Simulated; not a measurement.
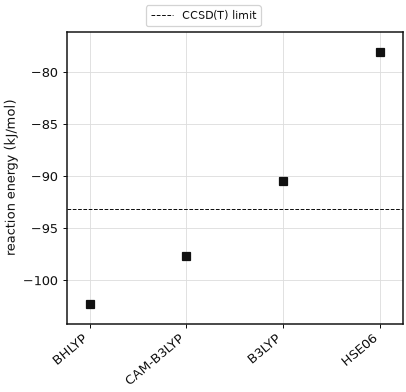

Electronic reaction energy of GeSiH₅F ([F][GeH2][SiH3]) + GeH₂O₂ ([OH][Ge][OH]) [singlet] → GeH₃F ([F][GeH3]) + GeSiH₄O₂ ([OH][Ge][O][SiH3]) [singlet] (SMILES in brackets) at several levels (functionals in def2-TZVPP unless a basis is named), isolated molecules at PBE0-D4 triple-zeta geometries, minima by their frequencies, no zero-point or thermal terms. The line is frozen-core CCSD(T) at the basis limit (MP2 extrapolated from triple and quadruple zeta, plus CCSD(T) less MP2 in a smaller set).

Question: Which level comes closest to the line (CCSD(T) limit), and which misses most?

Answer: Closest B3LYP (−90.4 kJ/mol), against −93.2 kJ/mol; farthest HSE06 (−78.0 kJ/mol).

Question: Give the values.

Answer:
```
        level  kJ/mol  less CCSD(T) limit
        BHLYP  −102.2                −9.1
    CAM-B3LYP   −97.7                −4.5
        B3LYP   −90.4                 2.7
        HSE06   −78.0                15.1
CCSD(T) limit   −93.2                 0.0
```

Note: no scalar relativity up to krypton; outer-core shells are correlated without core-valence functions, which makes the correlated values less sure; one conformer of each flexible molecule.
